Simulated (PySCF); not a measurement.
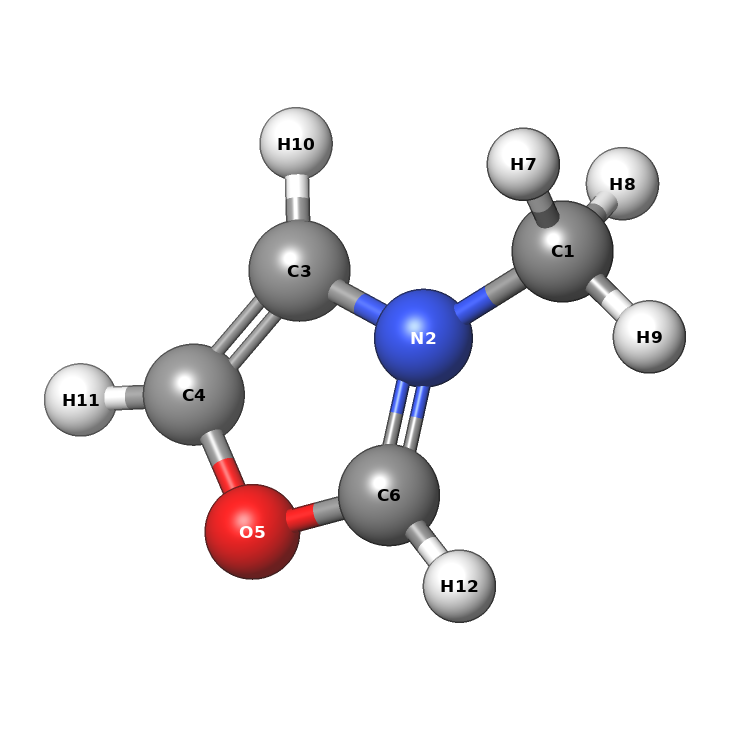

Charge +1, singlet. The computed structure is the end point of a GFN2-xTB optimisation. No frequency run is at hand to confirm it as a minimum. Properties computed with B3LYP/pcJ-1 indirect spin-spin coupling, non-relativistic, gas phase (PySCF 2.14.0). Isotopes: 13C, 1H, 15N, 17O.

Give the spin–spin coupling constants of these pairs, with the number of bonds between them: C1/N2, N2/C3, N2/H8, N2/H7, N2/O5, N2/H12.

| pair | bonds apart | J (Hz) |
| --- | --- | --- |
| C1, N2 | 1 | −11.0 |
| N2, C3 | 1 | −12.6 |
| N2, H8 | 2 | 1.3 |
| N2, H7 | 2 | 1.6 |
| N2, O5 | 2 | −2.1 |
| N2, H12 | 2 | −7.7 |

The B3LYP/pcJ-1 indirect spin-spin coupling run behind this (12 atoms in its input) took 28 s of wall time on one thread (processor not recorded).
